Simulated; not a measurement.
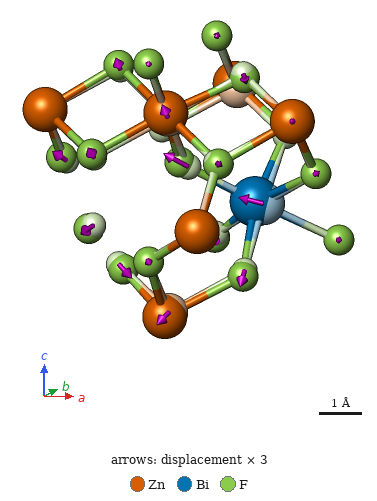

A relaxation of a defect cell of composition Zn₂₂BiF₄₈. The starting structure is drawn faded, the final one solid; purple arrows show the displacements, 3 times their true length.

Style: ball-and-stick. Shown: the atoms within 4.2 Å of the atom that moves most (axes of the cell of the calculation, reduced to other axes (origin shifted)), slightly off an axis. Lengths and directions refer to the drawn axes.

All numbers below come from an electronic-structure code, DFT, PBEsol, PAW, plane waves. (plane-wave cutoff 420 eV; k-point mesh 1 × 1 × 1; mesh shifted by (0.25, 0.25, 0.25); collinear spin; atoms relaxed in a fixed cell; force threshold 0.03 eV/Å; at most 80 steps)

Describe the change and its energy.

The atom that moves furthest is an F atom (0.24 Å along [−3 −2 2]). Largest moves by element: F 0.24 Å, Bi 0.21 Å, Zn 0.19 Å. The cell doesn't change. Among the contacts that change: Bi–F 2.009 → 2.248 Å, Bi–F 1.988 → 2.178 Å, Bi–F 2.082 → 2.258 Å, Bi–F 2.034 → 2.180 Å. Among the angles between lasting bonds that change: F–Bi–F 178.1° → 167.2°, F–Bi–F 81.0° → 91.2°, F–Bi–F 78.7° → 72.0°. After 5 geometry steps the energy has fallen by 2.826 eV per cell of the calculation. Largest force component: 3.8 eV/Å at the start, 0.019 eV/Å at the end. The run took 14 s on 1 × NVIDIA GB300 Max-Q with 8 threads of Arm Neoverse-V2, peak memory 2 GiB.
